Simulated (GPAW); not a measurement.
# Mean inner potential of Cu from a slab

Cu in the cubic space group Fm3̄m, a = 3.610 Å. An unrelaxed 10.8 Å thick slab with its faces normal to [001] was run with PBE in GPAW. The curves are averages over planes parallel to the faces: above, the electron density less that of free spherical atoms; below, what this does to the electrostatic potential. Grey lines mark the atomic planes; the vacuum lies on both sides.

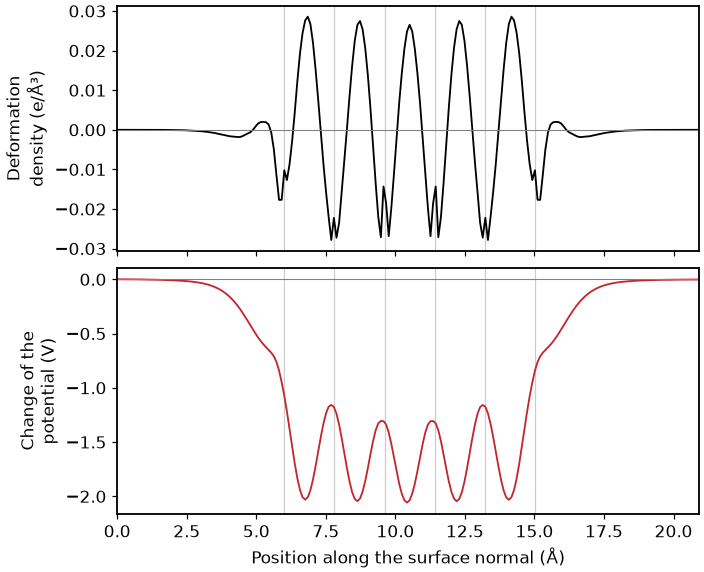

Averaged over the slab the potential changes by −1.54 V. Superposed free atoms alone have a mean inner potential of 22.68 V, so the slab comes to 21.14 V. The inner potential measures how far the electron clouds reach out, and bonding draws them in.

Unless a measurement is named, the values are calculated.

Measured cost of the runs behind these results (GPAW, PBE, Cu), all on 4 MPI ranks of Arm Neoverse V2, shared host:

| run | atoms | k-mesh | cutoff | wall time |
| --- | --- | --- | --- | --- |
| SCF and density | 1 | 19×19×19 | 700 eV | 6.5 s |
| slab of the crystal | – | 7×7×1 | 500 eV | 59 s |
